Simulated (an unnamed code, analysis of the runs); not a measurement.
# linear Pt chain: one bond drawn out, part 2 of 4

How fast does the current decay across a gap in a linear Pt chain?

unnamed code; DFT revPBE, plane waves, PAW; relaxation of a chain's period (the session's first sound run).

So far. Step 2 (The relaxed wire): The cell's length comes to 2.363 Å with no moment.

### 3. The wire at its relaxed period

This step: DFT revPBE, plane waves, PAW; channels and complex bands of a perfect chain (unnamed code).

At the relaxed period the Bloch states of the perfect chain are found at each energy: those that move forward count the open channels, and those that decay describe how a disturbance dies away inside the wire itself. An energy step of 0.035 eV is under the 0.039 eV that the program asks for its thermal average at 300 K.

File input.yaml:

```yaml
crystal:
  lattice:
    - [7.5, 0.0, 0.0]
    - [0.0, 7.5, 0.0]
    - [0.0, 0.0, 2.3629970847]
  atoms:
    - { symbol: Pt, position: [0.5, 0.5, 0.0] }
kpoints:
  mp_grid: { grid: [1, 1, 34] }
scf:
  occupations: { method: fermi_dirac, width: 0.05 }
hamiltonian:
  xc: revpbe
output:
  transmission:
    e_range: [-2, 2]
    de: 0.035
    kmesh: [1, 1]
    reduced_basis: true
    leads: [[0, 0]]
```

Started as:

```bash
> dft run input.yaml --threads 4 --pin off --max-ram 8192MiB --backend cpu --events-out ev --progress --plain --runs-dir out
```

Numbers of over 12 decimals in the logs are rounded to 6 here.

The log of the run:

```text
[...]
Crystal: 1 atoms, lattice volume = 132.919 Å³
Basis set: ecut = 420 eV, 2583 PW (Γ)
Bands: 13, of which v1, the nominal top of the filled ones, is band 9 counted from 1 (8 counted from 0)
Symmetry: 16 space group operations
[...]
k-points: 18 of 34
[...]
SCF iter   1: F=—  HF=-12530.496508 eV  |F-HF|=—  |Δ(HF+E_count)|=         —  Δρ=5.86e-3  dr2=3.85e-2  ethr=1.77e-3  ⟨swp⟩=5.8  Hψ=1335  notcnv=0
[...]
SCF iter   7: F=-12530.499064 eV  HF=-12530.499064 eV  |F-HF|=1.07e-9  |Δ(HF+E_count)|=   1.42e-7  Δρ=1.14e-6  dr2=6.52e-10  ethr=5.56e-10  ⟨swp⟩=5.2  Hψ=823  notcnv=0
SCF 1 converged in 7 iterations: F = -12530.499064 eV  dr2 = 6.52e-10
[...]
transmission: 3 of 18 steps passed
transmission: 6 of 18 steps passed
[...]
transmission: 18 of 18 steps passed
SCF converged after 7 iterations
Free energy (F): -12530.499064 eV
[...]
Internal energy: -12530.487001 eV  (E = F + TS)
E sigma→0 (E₀):  -12530.493032 eV
Entropy (-TS):   -0.012063 eV (-12.063 meV/atom)
Fermi energy:    -2.721920 eV
[...]
--- Band table (eV; the first three rows and the last of 18) ---
  k-point 0: bands = [... 5 lower, -4.4646, -4.3118, -4.3073, -1.8708, -1.8708, 0.9090, 0.9090, 2.7096]
  k-point 1: bands = [... 5 lower, -4.4481, -4.3033, -4.2988, -1.9639, -1.9639, 0.9852, 0.9852, 2.7320]
  k-point 2: bands = [... 5 lower, -4.3987, -4.2781, -4.2737, -2.2157, -2.2157, 1.1890, 1.1890, 2.7994]
  k-point 17: bands = [... 5 lower, -6.8127, -3.2084, -3.2076, -2.4125, 2.4075, 6.4287, 7.6709, 7.6709]
--- Transmission ---
  basis      : 497 plane waves across, 3 finite elements along
  points     : 1, standing for a mesh of 1 x 1
  filling    : by the input's occupations and mesh, since the crystals that have channels conduct as metals do. If one of these is a semiconductor, that mesh has misplaced its level
  energies   : 115 from -2.000000 to 1.990000 eV about the Fermi level, 0.035000 eV apart; the leads are filled to 0.000000 eV, and channels, transmission and decay are at -0.005000 eV
  crystal 0  : Pt1, at the sites [0, 0], period 2.3630 Å: whole cells are its period
    offset         : up to 0.0000 Å between an atom of the period and one for which it stands
    filled         : 13.7 meV over the level at which it is neutral
    channels       : 4.000000e0 a spin
    conductance    : 5.5097e14 S/m² at 300 K; may be off by some 0.0 % by where its bands' edges are placed, 0.0 % from the distance to neutral
```

Wall time 19 s (4 threads of AMD EPYC 7571, shared host); peak memory 0.49 GiB.

The column dr2 measures how far the density is from self-consistency, as an energy; F and HF (Harris–Foulkes) agree once it is small.

This step gave:

| Property | Result |
| --- | --- |
| channels at the energy nearest the Fermi level, one spin | 4 |
| conductance of the lead as this run defines it | 4.000 G₀ |
| band gap | 0 eV |

Open channels of the lead, one spin against energy, zero at the Fermi level:

| energy (eV) | open channels of the lead, one spin |
| --- | --- |
| -2.000 | 3 |
| -1.510 | 6 |
| -0.985 | 6 |
| -0.495 | 6 |
| -0.005 | 4 |
| 0.485 | 3 |
| 1.010 | 1 |
| 1.500 | 1 |

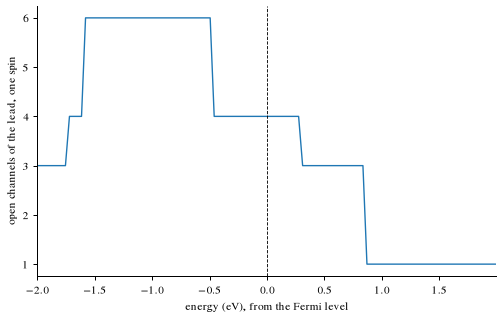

Open channels of the lead, one spin against energy.

The slowest values at each energy, most degenerate partners merged, listed up to 1.5 1/Å. Im kz of the slowest decaying states against energy, zero at the Fermi level:

| energy (eV) | decay 1 (Å⁻¹) | decay 2 (Å⁻¹) | decay 3 (Å⁻¹) | decay 4 (Å⁻¹) |
| --- | --- | --- | --- | --- |
| -2.0000 | 0.307 | 0.521 | 0.524 | 1.42 |
| -1.7550 | 0.0674 | 0.338 | 0.344 | 1.39 |
| -1.5100 | 1.37 | 1.38 | - | - |
| -1.2650 | 1.34 | 1.35 | 1.50 | - |
| -0.9850 | 1.32 | 1.33 | 1.47 | - |
| -0.7400 | 1.29 | 1.30 | 1.45 | - |
| -0.4950 | 1.27 | 1.28 | 1.43 | - |
| -0.2500 | 0.356 | 0.356 | 1.24 | 1.26 |
| -0.0050 | 0.488 | 0.489 | 1.21 | 1.23 |
| 0.2400 | 0.580 | 0.580 | 1.19 | 1.21 |
| 0.4850 | 0.181 | 0.649 | 0.649 | 1.16 |
| 0.7650 | 0.287 | 0.712 | 0.712 | 1.12 |
| 1.0100 | 0.0981 | 0.351 | 0.758 | 0.758 |
| 1.2550 | 0.150 | 0.401 | 0.796 | 0.796 |
| 1.5000 | 0.181 | 0.442 | 0.830 | 0.830 |
| 1.7450 | 0.201 | 0.476 | 0.859 | 0.859 |

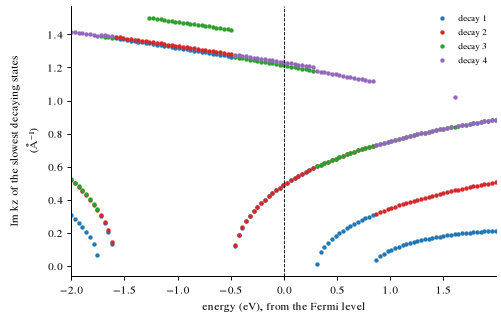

Im kz of the slowest decaying states, plotted against energy.

By hand: the program gives 5.5097 × 10^14 S/m² over the cell's cross-section of 56.25 Å² = 5.625 × 10^-19 m², so one cell conducts 3.099 × 10^-4 S. Divided by G0 = 2e²/h = 7.748 × 10^-5 S this is 4.00 G0, a resistance of 3.23 kΩ.

At the computed energy nearest the Fermi level there are 4 channels a spin, and the thermal average gives 4.00 G₀.

### 4. Transmission, stretch of the bond -0.2 Å, k-mesh 1×1×5

This step: DFT revPBE, plane waves, PAW; transmission of a junction in a chain (unnamed code).

System of this step: linear Pt chain. The cell holds 12 atoms: 12 Pt. Its edges and angles: a = 7.500 Å, b = 7.500 Å, c = 28.156 Å, α = 90.0°, β = 90.0°, γ = 90.0°. Vacuum lies along a and b. The structure's axis is c.

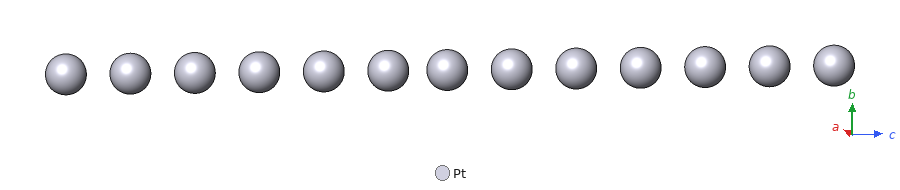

The cell of this step (platinum light grey). Some periodic images of atoms are drawn too.

The cell is now read as a scatterer between two semi-infinite leads, named by two sites one period apart. The scattering states in its self-consistent potential are matched to the leads' states at each energy. One point across is taken, as for a wire in vacuum.

File input.yaml:

```yaml
crystal:
  lattice:
    - [7.5, 0.0, 0.0]
    - [0.0, 7.5, 0.0]
    - [0.0, 0.0, 28.1559650162]
  atoms:
    - { symbol: Pt, position: [0.5, 0.5, 0.0] }
    - { symbol: Pt, position: [0.5, 0.5, 0.083925274] }
    - { symbol: Pt, position: [0.5, 0.5, 0.167850548] }
    - { symbol: Pt, position: [0.5, 0.5, 0.251775823] }
    - { symbol: Pt, position: [0.5, 0.5, 0.335701097] }
    - { symbol: Pt, position: [0.5, 0.5, 0.419626371] }
    - { symbol: Pt, position: [0.5, 0.5, 0.496448355] }
    - { symbol: Pt, position: [0.5, 0.5, 0.580373629] }
    - { symbol: Pt, position: [0.5, 0.5, 0.664298903] }
    - { symbol: Pt, position: [0.5, 0.5, 0.748224177] }
    - { symbol: Pt, position: [0.5, 0.5, 0.832149452] }
    - { symbol: Pt, position: [0.5, 0.5, 0.916074726] }
kpoints:
  mp_grid: { grid: [1, 1, 5] }
scf:
  occupations: { method: fermi_dirac, width: 0.05 }
hamiltonian:
  xc: revpbe
output:
  transmission:
    e_range: [-2, 2]
    de: 0.035
    kmesh: [1, 1]
    reduced_basis: true
    leads: [[11, 0]]
  dos: { projected: true, e_range: [-4, 3] }
  write_potential: true
  write_density: true
  volumetric_format: npy
```

The log of the run:

```text
[...]
Crystal: 12 atoms, lattice volume = 1583.773 Å³
Basis set: ecut = 420 eV, 30999 PW (Γ)
Bands: 130, of which v1, the nominal top of the filled ones, is band 108 counted from 1 (107 counted from 0)
Symmetry: 16 space group operations
[...]
k-points: 3 of 5
[...]
SCF iter   1: F=—  HF=-150365.547005 eV  |F-HF|=—  |Δ(HF+E_count)|=         —  Δρ=6.83e-3  dr2=5.86e-1  ethr=1.77e-3  ⟨swp⟩=6.0  Hψ=1355  notcnv=0  defer=13
[...]
SCF iter   8: F=-150365.571028 eV  HF=-150365.571028 eV  |F-HF|=1.00e-8  |Δ(HF+E_count)|=   2.89e-7  Δρ=1.63e-6  dr2=5.83e-8  ethr=4.63e-11  ⟨swp⟩=30.0  Hψ=1493  notcnv=0
SCF 1 converged in 8 iterations: F = -150365.571028 eV  dr2 = 5.83e-8
[...]
transmission: 35 of 210 steps passed
transmission: 70 of 210 steps passed
[...]
transmission: 210 of 210 steps passed
WARN: The output density's exchange-correlation potential varies sharply where the density is thin. Do not read a vacuum level from v_tot or v_xc, or from such a field of the output density. On a cell that repeats whose density bears no net charge and no dipole along the vacuum's axis use v_es (v_loc + v_h of the components); under efield.dipole_correction with no amplitude use v_es + v_field, which holds any externa [...]
SCF converged after 8 iterations
Free energy (F): -150365.571028 eV
[...]
Internal energy: -150365.427358 eV  (E = F + TS)
E sigma→0 (E₀):  -150365.499193 eV
Entropy (-TS):   -0.143670 eV (-11.973 meV/atom)
Fermi energy:    -2.668653 eV
[...]
--- Band table (eV) ---
  k-point 0: bands = [... 104 lower, -3.1526, -3.1517, -2.6089, -2.5902, -2.4597, -2.4597, -2.3977, -2.3977, ... 18 higher]
  k-point 1: bands = [... 104 lower, -3.1542, -3.0596, -2.7159, -2.6633, -2.6633, -2.5048, -2.3473, -2.2383, ... 18 higher]
  k-point 2: bands = [... 104 lower, -3.0292, -2.9059, -2.9059, -2.8542, -2.8406, -2.5757, -2.4327, -2.3724, ... 18 higher]
--- Transmission ---
  basis      : 497 plane waves across, 35 finite elements along
  points     : 1, standing for a mesh of 1 x 1
[...]
crystal 0  : Pt1, at the sites [11, 0], period 2.3630 Å, over 28.36 Å; its Hamiltonian steps by up to 1.7 meV
[...]
filled         : 7.6 meV over the level at which it is neutral
    channels       : 4.000000e0 a spin
[...]
junction   : crystal 0 to crystal 0, -0.48 to 25.31 Å
    transmission   : 3.926867e0 a spin
    error estimate : 7.694810e-4 a spin from the reduction of the transverse basis, at the most 1.186502e-2 at -1.615000 eV
    conductance    : 5.4085e14 S/m² at 300 K (5.4085e14 on every other energy)
    error estimate : 0.0 % from the energy spacing and 0.0 % from band edges of the leads and from resonances (wavevectors taken as independent; lower de), 0.0 % from the reduction of the transverse basis, 0.0 % from the steps of its leads' Hamiltonians or their offsets (lay more layers), 0.0 % from the distance to neutral
    resistance     : 3.4022e-5 Ω µm² beyond half of each lead's own
```

Elapsed: 2.2 min, on 4 threads; peak memory 2.8 GiB.

This step gave:

| Item | Value |
| --- | --- |
| energy at zero smearing | -150365.4992 eV |
| transmission at the energy nearest the Fermi level, one spin | 3.927 |
| step of the lead's Hamiltonian | 1.7 meV |
| conductance of the junction | 3.926 G₀ |

Table of transmission, one spin by energy, zero at the Fermi level:

| energy (eV) | transmission, one spin |
| --- | --- |
| -2.0000 | 2.11 |
| -1.7550 | 2.82 |
| -1.5100 | 3.93 |
| -1.2650 | 5.58 |
| -0.9850 | 5.73 |
| -0.7400 | 5.28 |
| -0.4950 | 4.60 |
| -0.2500 | 3.90 |
| -0.0050 | 3.93 |
| 0.2400 | 3.89 |
| 0.4850 | 2.91 |
| 0.7650 | 2.66 |
| 1.0100 | 1.000 |
| 1.2550 | 1.000 |
| 1.5000 | 1.000 |
| 1.7450 | 1.000 |

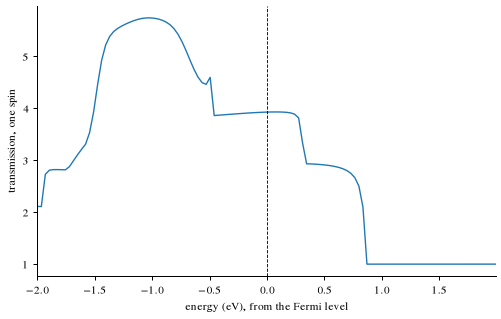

Transmission, one spin, plotted against energy.

The open channels of the lead, one spin by energy, zero at the Fermi level:

| energy (eV) | open channels of the lead, one spin |
| --- | --- |
| -2.000 | 3 |
| -1.510 | 6 |
| -0.985 | 6 |
| -0.495 | 6 |
| -0.005 | 4 |
| 0.485 | 3 |
| 1.010 | 1 |
| 1.500 | 1 |

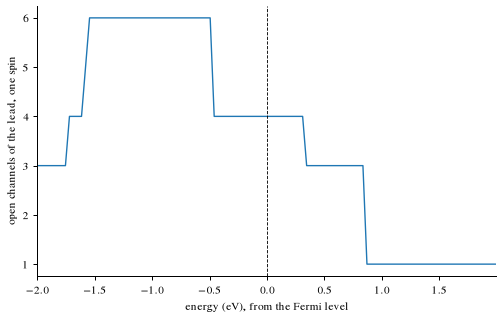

Open channels of the lead, one spin, plotted against energy.

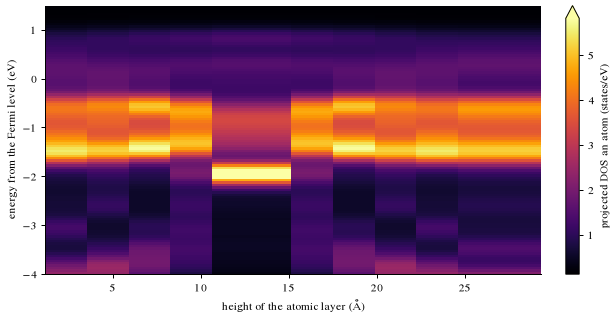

Projected DOS an atom over height of the atomic layer and energy from the Fermi level. Layers: Pt Pt Pt Pt Pt Pt Pt Pt Pt Pt Pt Pt (hydrogen named only where alone); broadened by a Gaussian of 0.15 eV, since few k-points sample the long cell.

By hand: the program gives 5.4085 × 10^14 S/m² over the cell's cross-section of 56.25 Å² = 5.625 × 10^-19 m², so one cell conducts 3.042 × 10^-4 S. Divided by G0 = 2e²/h = 7.748 × 10^-5 S this is 3.93 G0, a resistance of 3.29 kΩ.

The conductance is 3.93 G₀, with 4 channels a spin open in the lead. The lead's Hamiltonian steps by 1.7 meV, which the program lets pass, though it counts in the error estimate.

### 5. The open system, stretch of the bond 0.3 Å, k-mesh 1×1×5

The bond is now opened by 0.3 Å, the other bonds kept.

The cell differs from the one that the last finished run ended in (c 28.156 → 28.656 Å).

input.yaml, the sections that differ from step 4:

```yaml
crystal:
  lattice:
    - [7.5, 0.0, 0.0]
    - [0.0, 7.5, 0.0]
    - [0.0, 0.0, 28.6559650162]
  atoms:
    - { symbol: Pt, position: [0.5, 0.5, 0.0] }
    - { symbol: Pt, position: [0.5, 0.5, 0.082460915] }
    - { symbol: Pt, position: [0.5, 0.5, 0.164921829] }
    - { symbol: Pt, position: [0.5, 0.5, 0.247382744] }
    - { symbol: Pt, position: [0.5, 0.5, 0.329843658] }
    - { symbol: Pt, position: [0.5, 0.5, 0.412304573] }
    - { symbol: Pt, position: [0.5, 0.5, 0.505234512] }
    - { symbol: Pt, position: [0.5, 0.5, 0.587695427] }
    - { symbol: Pt, position: [0.5, 0.5, 0.670156342] }
    - { symbol: Pt, position: [0.5, 0.5, 0.752617256] }
    - { symbol: Pt, position: [0.5, 0.5, 0.835078171] }
    - { symbol: Pt, position: [0.5, 0.5, 0.917539085] }
# kpoints, scf, hamiltonian, output: as in step 4
```

The log of the run:

```text
[...]
Crystal: 12 atoms, lattice volume = 1611.898 Å³
Basis set: ecut = 420 eV, 31535 PW (Γ)
Bands: 130, of which v1, the nominal top of the filled ones, is band 108 counted from 1 (107 counted from 0)
Symmetry: 16 space group operations
[...]
k-points: 3 of 5
[...]
SCF iter   1: F=—  HF=-150365.628956 eV  |F-HF|=—  |Δ(HF+E_count)|=         —  Δρ=6.40e-3  dr2=1.37e0  ethr=1.77e-3  ⟨swp⟩=6.0  Hψ=1403  notcnv=0  defer=9
[...]
SCF iter  10: F=-150365.622980 eV  HF=-150365.622980 eV  |F-HF|=5.16e-8  |Δ(HF+E_count)|=   9.78e-9  Δρ=1.05e-6  dr2=3.47e-8  ethr=4.63e-11  ⟨swp⟩=4.0  Hψ=815  notcnv=0
SCF 1 converged in 10 iterations: F = -150365.622980 eV  dr2 = 3.47e-8
[...]
transmission: 36 of 216 steps passed
transmission: 72 of 216 steps passed
[...]
transmission: 216 of 216 steps passed
[...]
SCF converged after 10 iterations
Free energy (F): -150365.622980 eV
[...]
Internal energy: -150365.466176 eV  (E = F + TS)
E sigma→0 (E₀):  -150365.544578 eV
Entropy (-TS):   -0.156804 eV (-13.067 meV/atom)
Fermi energy:    -2.774150 eV
[...]
--- Band table (eV) ---
  k-point 0: bands = [... 104 lower, -3.2064, -3.2053, -2.7367, -2.6959, -2.6052, -2.6052, -2.5070, -2.5070, ... 18 higher]
  k-point 1: bands = [... 104 lower, -3.2066, -3.1042, -2.8235, -2.7698, -2.7698, -2.6290, -2.4801, -2.3624, ... 18 higher]
  k-point 2: bands = [... 104 lower, -3.1249, -2.9795, -2.9795, -2.9495, -2.9032, -2.6581, -2.5669, -2.5022, ... 18 higher]
--- Transmission ---
  basis      : 497 plane waves across, 36 finite elements along
  points     : 1, standing for a mesh of 1 x 1
[...]
filled         : 14.1 meV under the level at which it is neutral
    channels       : 4.000000e0 a spin
[...]
junction   : crystal 0 to crystal 0, -0.48 to 25.81 Å
    transmission   : 3.724635e0 a spin
[...]
conductance    : 5.1285e14 S/m² at 300 K (5.1286e14 on every other energy)
[...]
resistance     : 1.3496e-4 Ω µm² beyond half of each lead's own
```

The job ended after 2 min (4 threads; peak memory 2.9 GiB).

Numbers from this step:

| Item | Value |
| --- | --- |
| energy at zero smearing | -150365.5446 eV |
| transmission at the energy nearest the Fermi level, one spin | 3.725 |
| step of the lead's Hamiltonian | 4.4 meV |
| conductance of the junction | 3.723 G₀ |

Transmission, one spin against energy, zero at the Fermi level:

| energy (eV) | transmission, one spin |
| --- | --- |
| -2.0000 | 2.18 |
| -1.7550 | 2.31 |
| -1.5100 | 2.59 |
| -1.2650 | 3.03 |
| -0.9850 | 3.64 |
| -0.7400 | 4.40 |
| -0.6000 | 5.33 |
| -0.4950 | 3.93 |
| -0.2500 | 3.60 |
| -0.0050 | 3.72 |
| 0.2400 | 3.54 |
| 0.4850 | 2.73 |
| 0.7650 | 2.14 |
| 1.0100 | 0.994 |
| 1.2550 | 0.994 |
| 1.5000 | 0.995 |
| 1.7450 | 0.996 |

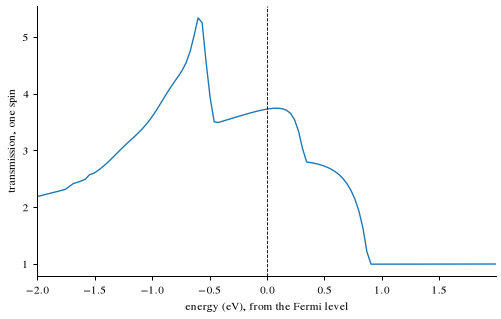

Transmission, one spin, plotted against energy.

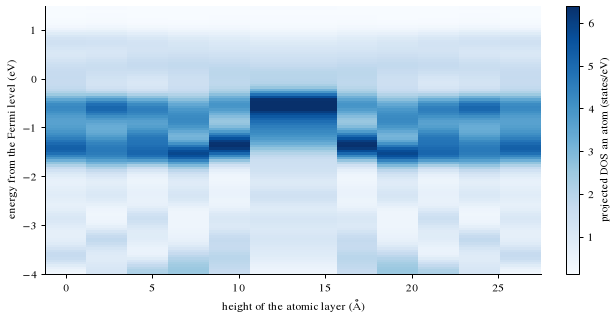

Projected DOS an atom over height of the atomic layer and energy from the Fermi level. Layers: Pt Pt Pt Pt Pt Pt Pt Pt Pt Pt Pt Pt (hydrogen named only where alone); broadened by a Gaussian of 0.15 eV, since few k-points sample the long cell.

The conductance is 3.72 G₀, with 4 channels a spin open in the lead. The conductance is 0.95 times that of the last run that gave one. The lead's Hamiltonian steps by 4.4 meV, which the program lets pass, though it counts in the error estimate.

### 6. Conductance and thermopower from T(E)

This step: Landauer integrals over the computed T(E), interpolated linearly between its energies (analysis of the runs above).

Conductance and thermopower are moments of T(E) over the thermal window; sliding the window along E stands for a gate that leaves T(E) rigid.

Numbers from this step:

- conductance at 300 K, interpolated from T(E): 3.723 G₀
- thermopower at 300 K: -0.5678 μV/K
- Lorenz number over L0: 0.9961

T(E) held rigid; rough near sharp steps of T(E). Table of conductance at 300 K by shift of the leads' level:

| shift of the leads' level (eV) | conductance at 300 K (G₀) |
| --- | --- |
| -1.6 | 2.49 |
| -1.4 | 2.77 |
| -1.2 | 3.16 |
| -1.0 | 3.60 |
| -0.8 | 4.23 |
| -0.6 | 5.04 |
| -0.4 | 3.54 |
| -0.2 | 3.63 |
| 0.0 | 3.72 |
| 0.2 | 3.61 |
| 0.4 | 2.79 |
| 0.6 | 2.60 |
| 0.8 | 1.86 |
| 1.0 | 0.999 |
| 1.2 | 0.994 |
| 1.4 | 0.995 |
| 1.6 | 0.995 |

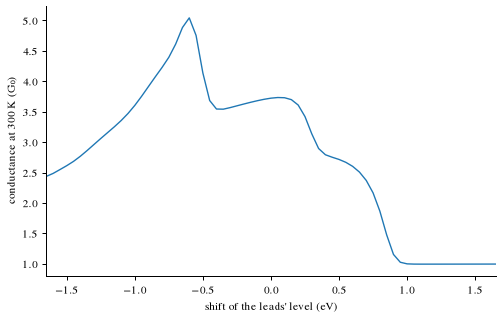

Conductance at 300 K against shift of the leads' level.

T(E) held rigid; rough near sharp steps of T(E). The thermopower at 300 K by shift of the leads' level:

| shift of the leads' level (eV) | thermopower at 300 K (μV/K) |
| --- | --- |
| -1.50 | -3.74 |
| -1.25 | -4.67 |
| -1.00 | -5.75 |
| -0.75 | -6.31 |
| -0.50 | 19.3 |
| -0.25 | -1.19 |
| 0.00 | -0.568 |
| 0.25 | 10.2 |
| 0.50 | 2.29 |
| 0.75 | 16.9 |
| 1.00 | 2.40 |
| 1.25 | -0.0128 |
| 1.50 | -0.0184 |

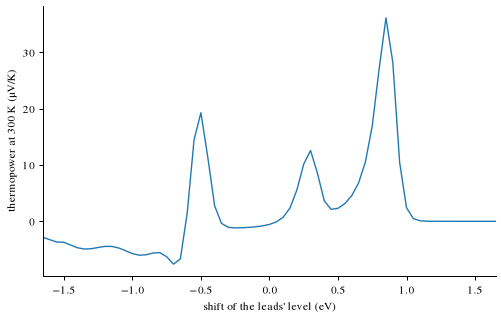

Thermopower at 300 K, plotted against shift of the leads' level.

The two levels move by half the bias each and T(E) is held rigid. The current from the zero-bias T(E) by bias:

| bias (V) | current from the zero-bias T(E) (μA) |
| --- | --- |
| 0.000 | 0 |
| 0.100 | 28.8 |
| 0.200 | 57.6 |
| 0.300 | 86.2 |
| 0.400 | 115 |
| 0.500 | 142 |
| 0.600 | 169 |
| 0.700 | 194 |
| 0.800 | 219 |
| 0.900 | 243 |
| 1.000 | 269 |
| 1.100 | 297 |
| 1.200 | 326 |
| 1.300 | 355 |
| 1.400 | 383 |
| 1.500 | 409 |
| 1.600 | 434 |
| 1.700 | 457 |
| 1.800 | 477 |
| 1.900 | 496 |
| 2.000 | 514 |

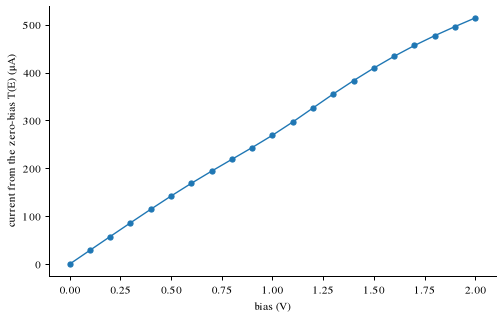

Current from the zero-bias T(E), plotted against bias.

By hand, Mott's formula: S = −(π²k²T/3e) d ln T/dE, and π²k²T/3e = 7.33 μV/K × eV at 300 K. The computed T is 3.69 at -0.075 eV and 3.74 at +0.065 eV, so d ln T/dE ≈ 0.0894 per eV and S ≈ -0.655 μV/K, against -0.568 from the integrals.

The thermopower is -0.568 μV/K. The Lorenz ratio is 1.00, where the Wiedemann-Franz law gives 1. Moving the level by up to 0.1 eV either way gives -0.99 to 0.69 μV/K.

(Part 2 of 4 ends here.)

[Logs are printed without paths, hosts, clocks, repeated set-up lines and the standing remarks that a program may print on its own settings, such as how far it seeks lower states.]

[Hosts, paths, dates, database ids (printed as entryN), source tags and the programs' standing remarks are cut or masked in the printed files.]
